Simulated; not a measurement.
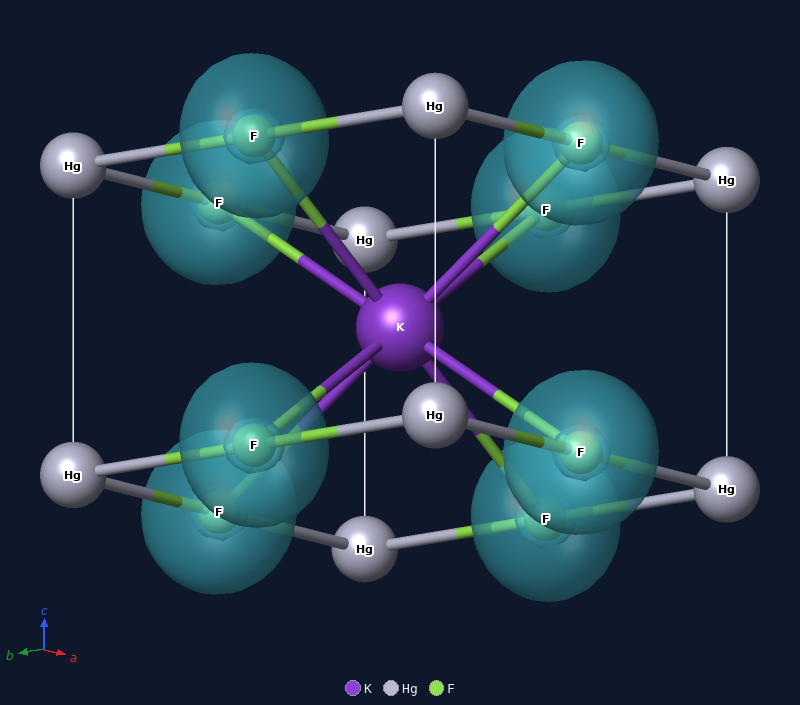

*KHgF2. Isosurface of the ELF at 0.7 (cyan), seen at an oblique angle. Core shells and regions of very low density are left out. Sticks mark near contacts.*

Space group P4/mmm; a structure generated by program, which may or may not match a known phase; computed without spin polarisation.

The calculation used DFT PBE, scalar-relativistic, plane waves, PAW.

```
CELL_PARAMETERS angstrom
4.88364 0.00000 0.00000
0.00000 4.88364 0.00000
0.00000 0.00000 3.32144
ATOMIC_POSITIONS crystal
K 0.50000 0.50000 0.50000
Hg 0.00000 0.00000 0.00000
F 0.50000 0.00000 0.00000
F 0.00000 0.50000 0.00000
```

What do the ELF domains correspond to?

At this value the surface marks out two regions wrapped around F (the valence shell of each), counted in one cell of 4 atoms. Regions shared between cells count once.

Values along some short contacts:
Hg–F (2.44 Å): the ELF is about 0.15 at the midpoint (no localised pair shows between them). K–F (2.95 Å): the ELF is about 0 at the midpoint: no localised pair shows between them.

Run time: the PBE cell relaxation behind this (4 atoms in its input) took 27 s (wall time) on one thread of Intel Xeon 6975P-C (Granite Rapids), with a peak memory of 0.61 GiB. The host was shared with other jobs. The program was a development build.
